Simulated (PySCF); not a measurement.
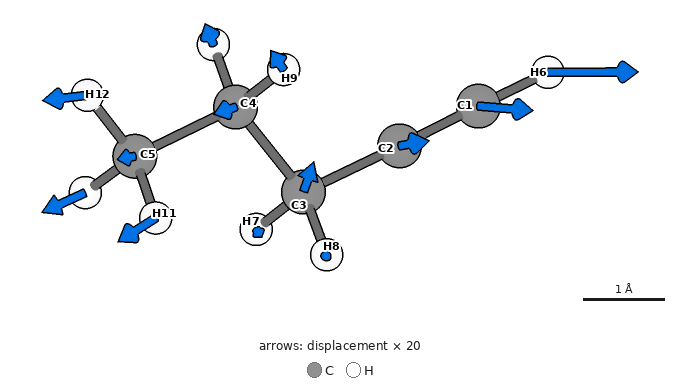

A relaxation of C₅H₈. The starting structure is drawn; blue arrows show the displacements, 20 times their true length. The two geometries are superimposed by the best rigid fit.

Style: ball-and-stick. Shown at a tilt.

The start comes from GFN2-xTB.

Level of theory: PBE0-D3(BJ)/def2-SVP geometry optimisation, gas phase (PySCF 2.14.0, density-fitted response routines). 

Question: Atoms of which element are displaced furthest, and by how much?

Answer: Hydrogen: up to 0.067 Å, against 0.041 Å for carbon.

Question: What happened in the run?

Answer: After 3 geometry steps the energy has fallen by 1.24 kcal/mol. An H atom moves most after the best rigid fit: 0.067 Å. Largest moves by element: H 0.067 Å, C 0.041 Å. Near-neighbour distances that change, for instance: C–H 1.049 → 1.074 Å, C–C 1.196 → 1.211 Å, C–H 1.092 → 1.102 Å, C–C 1.448 → 1.457 Å. Among the angles between lasting bonds that change: C–C–C 111.6° → 113.6°.

Timing: the PBE0-D3(BJ)/def2-SVP geometry optimisation behind this (13 atoms in its input) needed 42 s on one thread (processor not recorded).
